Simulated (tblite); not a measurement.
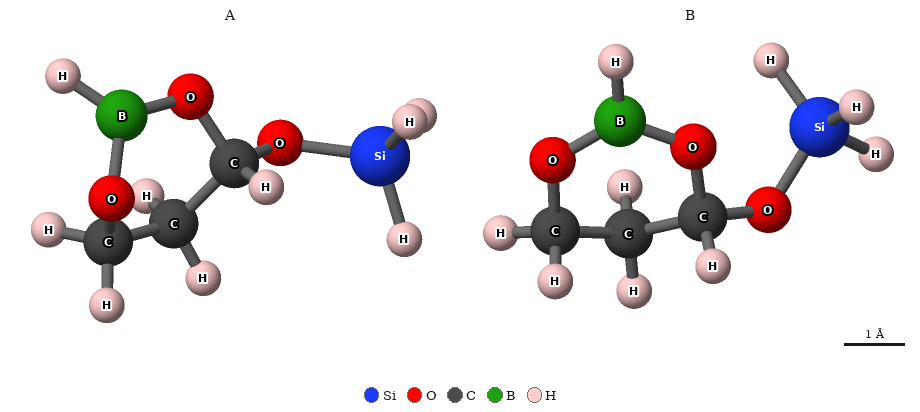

Two geometries of C$_{3}$H$_{9}$BO$_{3}$Si, drawn at one scale. One is the start of a relaxation, the other its converged end. Style: ball-and-stick. Shown from a free direction.

These are results of tblite, GFN2-xTB geometry optimisation, gas phase, not measurements. 

Which one is relaxed?

Answer. Structure B is the relaxed one. The largest move after the best rigid fit is that of an H atom, 2.65 Å. By element the largest moves are H 2.65 Å, O 1.28 Å, C 0.92 Å, B 0.65 Å, Si 0.60 Å. Among the contacts that change: O–Si 3.559 → 2.693 Å, B–O 1.468 → 1.345 Å, B–O 1.455 → 1.357 Å, O–Si 1.706 → 1.638 Å. Bond angles that change, for instance: C–O–B 105.2° → 120.0°, O–Si–H 106.5° → 96.3°, C–O–B 113.1° → 120.6°. Among other motions, torsion angles change about C–O by about 120°, C–O by about 75°, B–O by about 70°. The energy falls by 39.0 kcal/mol in 177 geometry steps. The run took 2 s on 1 thread of Arm Neoverse N1 (shared host).
